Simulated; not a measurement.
# Cuts through the bands of the MXene Ti₃C₂ at fixed energy

The MXene sheet Ti₃C₂, without end groups, relaxed in the plane (a = 3.098 Å in the plane). Each panel shows, at one energy, how strongly the states near the upper side of the sheet fill the zone, whose edge is drawn. Taken from a PBE calculation by the program (a plane-wave cutoff of 420 eV and 18 × 18 × 1 k-points). Energies count from the Fermi level.

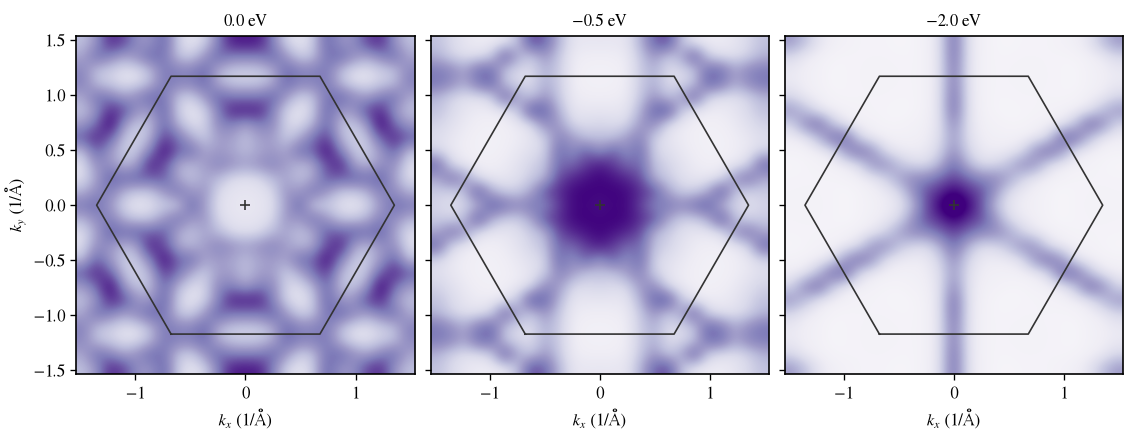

The weight is largest 0.9 1/Å from Γ for 0.0 eV, around Γ for −0.5 eV and around Γ for −2.0 eV.

The maps come from a grid 0.12 1/Å apart, with levels 200 meV wide and colours smoothed between the points, so contours are blurred, and faint weight can be the tail of states at nearby energies. Dark means much weight, and each panel has its own colour scale. Spin–orbit coupling is left out.

Wall times of the underlying runs (PBE, Ti3C2, 5 atoms, k-mesh 18×18×1, cutoff 420 eV), all on 4 threads of Arm Neoverse V2, shared host:

| run | wall time |
| --- | --- |
| SCF, states at listed k-points, fields at the nuclei and DOS | 6 s |
| SCF and states at listed k-points | 8.9 s |
